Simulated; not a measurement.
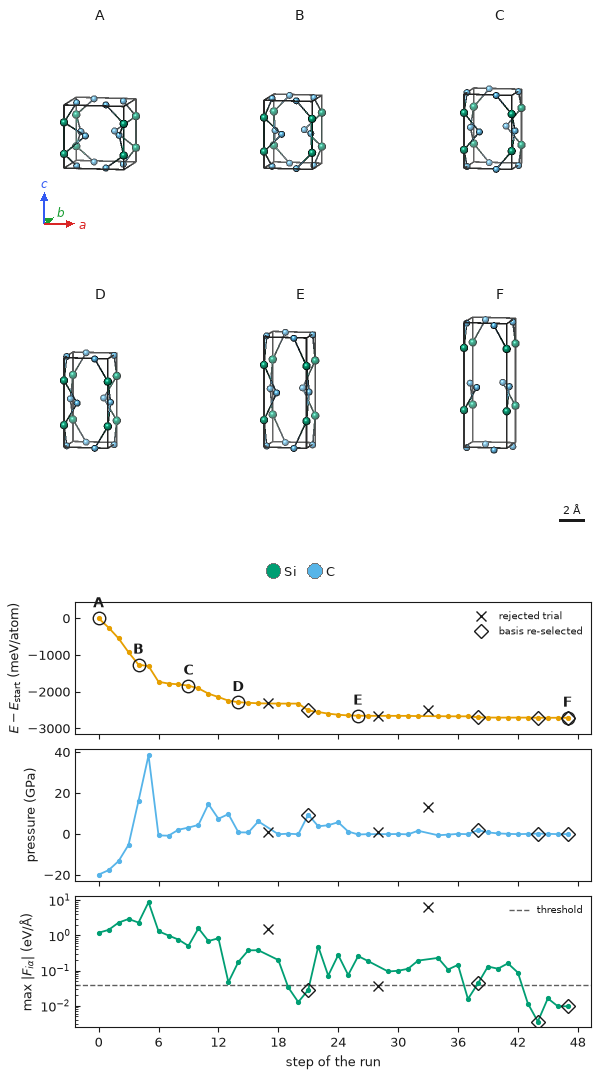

Frames of a relaxation of a crystal of SiC4 (a generated structure, set up in P4cc) (coarse preliminary run), marked on the history of the run. A ball-and-stick model of the cell of the calculation, seen slightly off an axis.

These are results of DFT PBE, scalar-relativistic, plane waves, PAW, not measurements. (plane-wave cutoff 420 eV; k-point mesh 4 × 4 × 4; occupations gaussian; smearing width 0.1 eV; no spin polarisation; cell and atoms relaxed; force threshold 0.04 eV/Å; at most 70 steps)

Describe the path.

Answer. The largest moves relative to the cell, 0.73 Å, are those of Si atoms. By element the largest moves are Si 0.73 Å, C 0.55 Å. The volume changes by +0.7 %, with a = b 4.912 → 3.511 Å (−28.5 %), c 5.134 → 10.119 Å (+97.1 %). Among the contacts that change: Si–Si 2.567 → 5.060 Å, C–C 3.519 → 2.093 Å, C–Si 2.103 → 3.355 Å, C–C 2.488 → 1.480 Å. New near contacts form, among them: C–C (2.20 → 1.42 Å), C–C (2.49 → 1.48 Å). Near contacts open, among them: C–Si (2.10 → 3.35 Å), Si–Si (2.57 → 5.06 Å). Bond angles that change, for instance: C–Si–C 102.4° → 58.4°. The space group (tolerance 0.01 Å) goes from P4cc (No. 103) to P4mm (No. 99). After 40 accepted moves (47 points after the start) the energy has fallen by 2709 meV per atom. Largest force component: 1.2 eV/Å at the start, 0.0097 eV/Å at the end. The pressure goes from −19.80 to 0.00 GPa. The line search rejected the trial steps at points 17, 28, 33 of the run, counted from 0. At 4 points the geometry stayed and the basis and grid were re-selected for the new cell (energy shift of 186 meV per atom at most each time). The run took 5 min on 1 thread of Arm Neoverse V1 (shared host), peak memory 0.34 GiB. Energy changes below include the shifts from bases selected anew. From step 0 to 4: C atoms move most (0.20 Å), volume −30.4 %, energy −1263 meV per atom. From step 4 to 9: C atoms move most (0.41 Å), volume +7.3 %, energy −571 meV per atom. From step 9 to 14: C atoms move most (0.09 Å), volume +2.1 %, energy −449 meV per atom. From step 14 to 26: volume +15.9 %, energy −368 meV per atom. From step 26 to 47: Si atoms move most (0.52 Å), volume +14.0 %, energy −57.2 meV per atom.
